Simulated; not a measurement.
# Unfolded bands of a GaP–GaAs alloy

An alloy of GaP and GaAs with 50 % of GaAs (Ga₂AsP, 16 atoms in one periodic arrangement; its atoms are relaxed, its cell lies between those of the end members). It has the zinc-blende structure. The map gives the weight that the alloy's states hold at each wave vector k of the two-atom cell. For this picture levels are drawn 120 meV wide (full width at half height); bright means much weight. Computed with LDA (a plane-wave cutoff of 420 eV and 4 × 4 × 4 k-points). Zero is the highest filled state on the path.

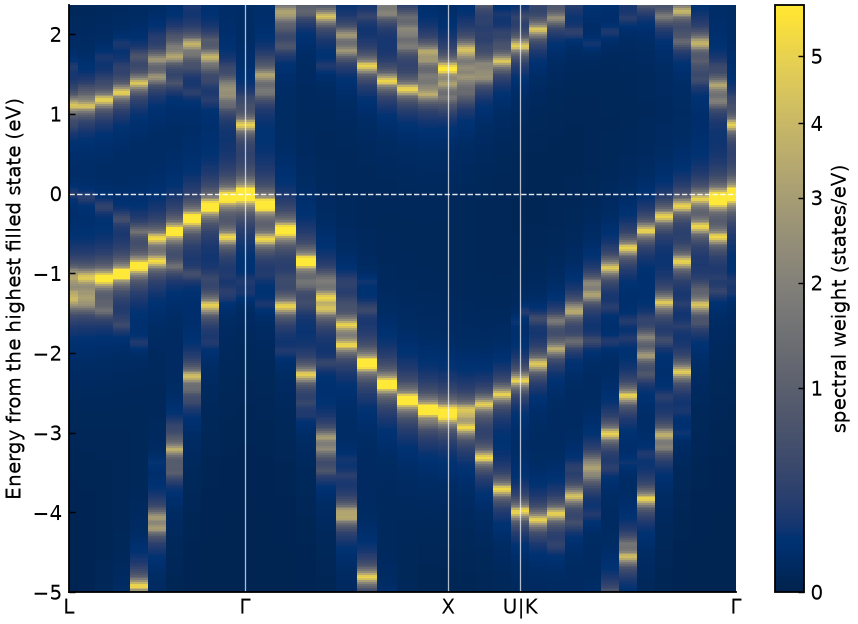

The table counts levels that hold over a fifth of a state; what lies within 0.08 eV is counted together and can hold more than one state. Of the labelled points, Γ has the lowest empty level, at 0.86 eV.

```
point  highest filled level (eV)  small-cell states held  lowest empty level (eV)  small-cell states held 
    L                      −0.98                    0.46                     1.10                     0.92
    Γ                       0.00                    2.87                     0.86                     0.91
    X                      −2.70                    1.44                     1.20                     0.22
    U                      −2.35                    0.94                     1.85                     0.91
    K                      −2.34                    0.95                     1.85                     0.89
```

The functional lowers Γ against X, so which of the two valleys is lower can differ in the real alloy. One arrangement and one direction of each kind are shown; averaging over many would merge split levels into broadened bands. The functional's gaps are too small as a rule. Spin–orbit coupling is left out.

Run time: 77 s on 4 threads of Arm Neoverse V2, shared host (SCF, states at listed k-points and DOS, LDA, Ga2AsP, 16 atoms, k-mesh 4×4×4, cutoff 420 eV).
